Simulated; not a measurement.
# The crystal structure of ScI₃

ScI₃ in the tetragonal space group I4/mcm, a = 7.698 Å and c = 11.377 Å. This is the relaxed structure, by PBEsol.

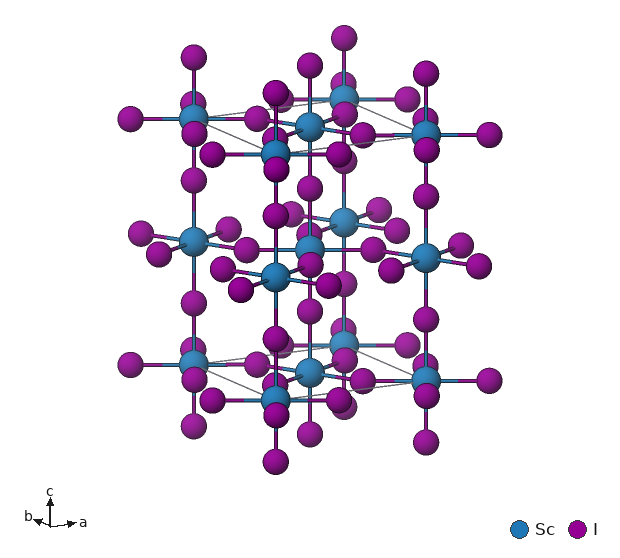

Atoms beyond the cell are drawn where they complete the neighbours of those inside.

**By how many I atoms is Sc surrounded, and in which shape?** Six I, at the corners of a regular octahedron, 2.84–2.85 Å away.

**And seen from I: to which atoms is it bound?** To two Sc.

**Which formula do these two numbers give?** Each Sc has 6 bonds to I and each I has 2 to Sc, so there are 6/2 = 3 I for each Sc: ScI₃.

This arrangement was built for the calculation; it isn't taken from a measured crystal.

Measured cost: 46 s on 4 threads of Intel Xeon 6975P-C (Granite Rapids), shared host (cell relaxation, PBEsol, ScI3, 8 atoms, k-mesh 6×6×6, cutoff 420 eV).
